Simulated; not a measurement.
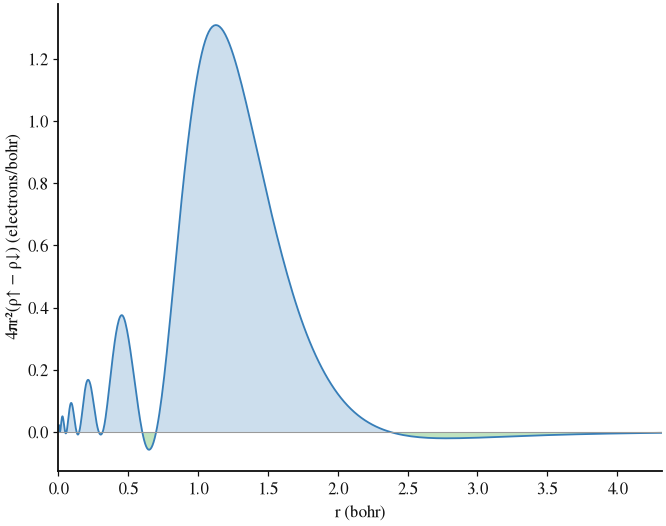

Atomic mendelevium (Md) in the configuration [Xe] 4f14 5d10 5f14 6s1 6p6 7s2 (high spin). Level of theory: scalar-relativistic Kohn-Sham, r2SCAN, spin-polarised, spherical densities, finite nucleus. Computed with the in-house radial solver.

The plot shows the radial spin density.

Question: Read the plot.

Answer: The curve integrates to 1 unpaired electron, held by 6s (+1). Its largest value, 1.31 electrons/bohr, lies near r = 1.1 bohr. Regions of the opposite sign hold 0.027 electrons in all, from the polarisation of filled shells.

Timing: the run behind this needed 0.35 s on one thread of Arm Neoverse V2. The host was shared, so the time is rough.
